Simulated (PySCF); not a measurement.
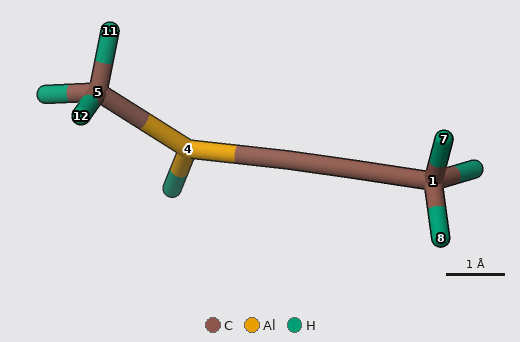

Fig. 1: The starting structure (stick view, seen at a tilt; atoms are numbered from 1 in the order of the input). Sticks mark near contacts. Bond lengths as drawn: Al–C 1.89 to 2.01 Å, Al–H 1.54 Å, C–C 1.23 to 1.47 Å and C–H 1.07 to 1.11 Å.

Geometry relaxation of C4H7Al

The run: geometry relaxation of C4H7Al. Method and program: PBE0-D3(BJ)/def2-SVP geometry optimisation, gas phase (PySCF 2.14.0).

## What the program printed
```
step   0  E = -398.51800881  max force = 0.032989
step   1  E = -398.52209870  max force = 0.013996
step   2  E = -398.52320752  max force = 0.003620
step   3  E = -398.52330511  max force = 0.001055
step   4  E = -398.52333926  max force = 0.000734
step   5  E = -398.52334990  max force = 0.000447
optimisation converged
```

## Trajectory as extended XYZ (Å, eV, eV/Å), 6 frames, from step=0 to step=5
```
12
Properties=species:S:1:pos:R:3:forces:R:3 step=0 energy=-10844.22737
C     3.0968    0.4940    0.2406   -1.6964   1.2487  -0.4223
C     1.6914    0.0979    0.0908   -0.0575  -0.1888   0.0878
C     0.5163   -0.2455   -0.0319    0.7701   0.4344   0.1701
Al   -1.2578   -0.8481   -0.2498   -1.1168   0.5444   0.3618
C    -2.9572    0.0481    0.3558    0.9019  -0.0217   0.5773
H     3.6042    0.3890   -0.7082    0.4767  -0.1661  -0.5098
H     3.1312    1.5699    0.5193    0.1209  -0.3210  -0.0334
H     3.5851   -0.0681    1.0021    0.6303  -0.7437   0.8382
H    -1.4485   -2.1943   -0.9727    0.0024  -0.6865  -0.3736
H    -3.8556   -0.5146    0.0994   -0.1827  -0.3297  -0.2079
H    -3.0812    1.0557   -0.0511    0.0391   0.3123  -0.1997
H    -2.9850    0.1875    1.4614    0.1122  -0.0824  -0.2885
12
Properties=species:S:1:pos:R:3:forces:R:3 step=1 energy=-10844.33866
C     3.0179    0.5254    0.2543   -0.7197   0.4699  -0.1499
C     1.6426    0.0721    0.0817    0.1252  -0.0420   0.0781
C     0.4858   -0.3062   -0.0616    0.2411   0.0795   0.0225
Al   -1.2834   -0.9429   -0.2998   -0.6687   0.4753   0.2948
C    -2.8609    0.0716    0.3660    0.3842  -0.1496   0.1697
H     3.5620    0.4351   -0.6908    0.2363  -0.1049  -0.1160
H     3.0198    1.5940    0.5363    0.0922  -0.1186   0.0197
H     3.5264   -0.0371    1.0379    0.2075  -0.2122   0.1722
H    -1.5127   -2.3066   -1.0298    0.0227  -0.3277  -0.1818
H    -3.8108   -0.4336    0.1438   -0.0541  -0.0925  -0.0792
H    -2.9231    1.0891   -0.0472    0.0583   0.0902  -0.1216
H    -2.8238    0.2107    1.4648    0.0751  -0.0674  -0.1086
12
Properties=species:S:1:pos:R:3:forces:R:3 step=2 energy=-10844.36884
C     2.9772    0.5428    0.2565   -0.1861   0.1019  -0.0555
C     1.6130    0.0729    0.0818    0.0557   0.0238   0.0164
C     0.4615   -0.3177   -0.0659    0.0671  -0.0688  -0.0366
Al   -1.3120   -0.9695   -0.3106   -0.1036   0.0852   0.0494
C    -2.8139    0.0767    0.3705   -0.0732  -0.0146   0.0368
H     3.5461    0.4451   -0.6807    0.0511  -0.0459   0.0170
H     2.9899    1.6056    0.5467    0.0258  -0.0150   0.0206
H     3.4909   -0.0305    1.0416    0.0594  -0.0376   0.0075
H    -1.5470   -2.3546   -1.0521    0.0564  -0.0130  -0.0142
H    -3.7823   -0.4039    0.1585   -0.0102   0.0262   0.0001
H    -2.8407    1.0947   -0.0553    0.0298  -0.0242  -0.0256
H    -2.7430    0.2100    1.4647    0.0279  -0.0182  -0.0157
12
Properties=species:S:1:pos:R:3:forces:R:3 step=3 energy=-10844.37149
C     2.9844    0.5421    0.2509    0.0030  -0.0127  -0.0097
C     1.6203    0.0762    0.0806   -0.0063   0.0324   0.0012
C     0.4671   -0.3110   -0.0629   -0.0139  -0.0258  -0.0066
Al   -1.3165   -0.9500   -0.2976    0.0057  -0.0542  -0.0329
C    -2.8342    0.0731    0.3729   -0.0534   0.0266   0.0186
H     3.5583    0.4347   -0.6835   -0.0023  -0.0102   0.0174
H     3.0116    1.6029    0.5451   -0.0026   0.0030   0.0074
H     3.5010   -0.0387    1.0319    0.0029   0.0069  -0.0153
H    -1.5272   -2.3395   -1.0448    0.0333   0.0187   0.0050
H    -3.7989   -0.4126    0.1542    0.0196   0.0167   0.0042
H    -2.8608    1.0891   -0.0575    0.0106  -0.0084   0.0010
H    -2.7653    0.2055    1.4664    0.0035   0.0070   0.0098
12
Properties=species:S:1:pos:R:3:forces:R:3 step=4 energy=-10844.37242
C     2.9752    0.5444    0.2508    0.0377  -0.0232   0.0069
C     1.6135    0.0742    0.0777   -0.0188   0.0230   0.0004
C     0.4624   -0.3189   -0.0678    0.0013  -0.0250  -0.0093
Al   -1.3196   -0.9617   -0.3027   -0.0004  -0.0066  -0.0045
C    -2.8268    0.0760    0.3763   -0.0175  -0.0107   0.0009
H     3.5533    0.4368   -0.6808   -0.0097   0.0038   0.0012
H     3.0004    1.6047    0.5470   -0.0051   0.0023  -0.0009
H     3.4935   -0.0362    1.0310   -0.0109   0.0089  -0.0064
H    -1.5235   -2.3505   -1.0514    0.0126   0.0144   0.0043
H    -3.7980   -0.3974    0.1631   -0.0017   0.0095   0.0063
H    -2.8417    1.0908   -0.0566    0.0099   0.0008  -0.0016
H    -2.7490    0.2095    1.4691    0.0026   0.0031   0.0026
12
Properties=species:S:1:pos:R:3:forces:R:3 step=5 energy=-10844.37271
C     2.9707    0.5445    0.2497    0.0230  -0.0134   0.0052
C     1.6096    0.0727    0.0749   -0.0126   0.0124   0.0031
C     0.4600   -0.3245   -0.0715    0.0085  -0.0150  -0.0069
Al   -1.3217   -0.9677   -0.3045   -0.0029   0.0137   0.0074
C    -2.8229    0.0773    0.3793   -0.0012  -0.0180  -0.0044
H     3.5497    0.4379   -0.6812   -0.0057   0.0058  -0.0044
H     2.9936    1.6047    0.5468   -0.0015   0.0013  -0.0032
H     3.4888   -0.0355    1.0300   -0.0078   0.0028   0.0010
H    -1.5215   -2.3548   -1.0545   -0.0014   0.0005  -0.0018
H    -3.7993   -0.3867    0.1707   -0.0046   0.0052   0.0045
H    -2.8286    1.0915   -0.0554    0.0049   0.0030  -0.0007
H    -2.7386    0.2123    1.4715    0.0013   0.0018   0.0003
```

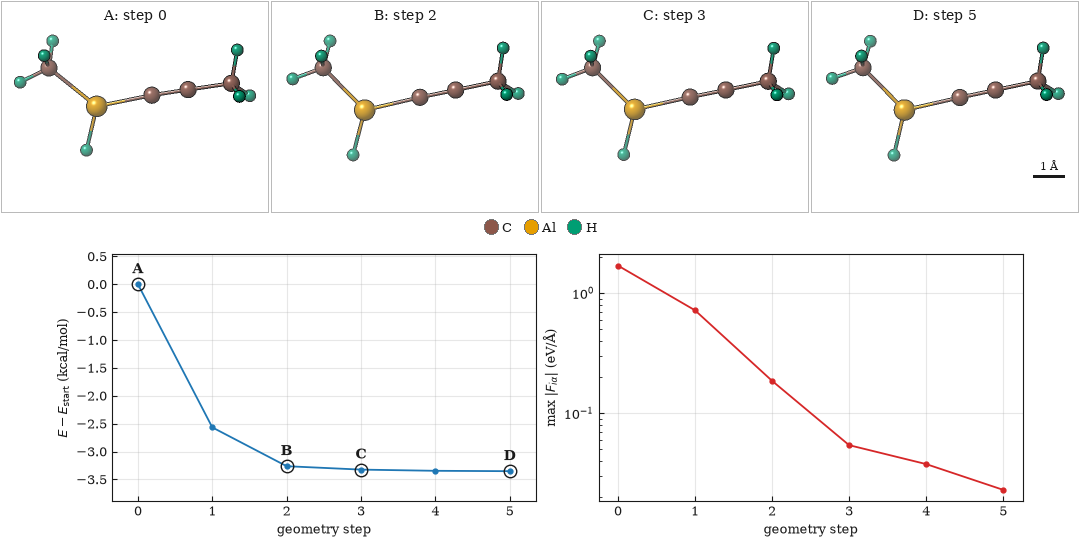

Fig. 2: Frames of the relaxation (ball-and-stick view, seen at a tilt) above the curves, on which the letters mark them (steps are counted from 0).

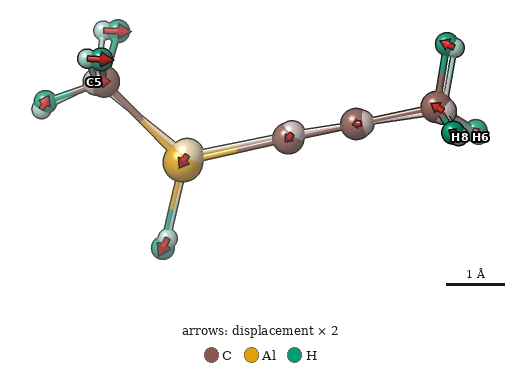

Fig. 3: Start (faint) and end (solid) with the displacements as red arrows, magnified 2 times (ball-and-stick view, seen at a tilt). The two geometries are laid on each other by the best rigid fit. The atom that moves furthest after the best rigid fit is H11 (0.25 Å). Largest moves by element: H 0.25 Å, Al 0.15 Å, C 0.14 Å. Among the contacts that change: Al4–C5 2.014 → 1.953 Å, Al4–H9 1.540 → 1.589 Å, C1–H8 1.065 → 1.102 Å, C3–Al4 1.886 → 1.909 Å. Among the angles that change: C3–Al4–C5 128.1° → 119.6°, C5–Al4–H9 115.2° → 122.4°, H6–C1–H8 111.2° → 107.5°. Over 5 geometry steps the energy falls by 3.35 kcal/mol. Largest force component: 1.7 eV/Å at the start, 0.023 eV/Å at the end. (Atoms are counted from 1 in the order of the input.)

This output came from the following input.

## Input file
```
{"job": {"xc": "PBE0", "basis": "def2-SVP", "d3": "d3bj", "grid": 1, "shake": 0.01, "kind": "geom"}, "charge": 0, "multiplicity": 1}
C      3.096750     0.494050     0.240620
C      1.691380     0.097850     0.090770
C      0.516280    -0.245450    -0.031930
Al    -1.257760    -0.848120    -0.249800
C     -2.957180     0.048100     0.355790
H      3.604170     0.389040    -0.708220
H      3.131240     1.569900     0.519340
H      3.585110    -0.068100     1.002110
H     -1.448500    -2.194260    -0.972650
H     -3.855580    -0.514580     0.099370
H     -3.081210     1.055750    -0.051100
H     -2.985010     0.187540     1.461390
```

The first line tells a small driver script what to run in PySCF; the rest is the geometry in Å.

Command:
```bash
OMP_NUM_THREADS=1 python <driver script> task.json out
```

## Key numbers

- outcome: converged
- total energy: −398.523350 hartree
- dipole moment: 1.51 D
- point group: C1
- hardware: 1 CPU thread, shared host
- wall time: 24 s
- peak memory: 0.42 GiB

Hardware used: one thread of Arm Neoverse V1. The machine was shared with other jobs.
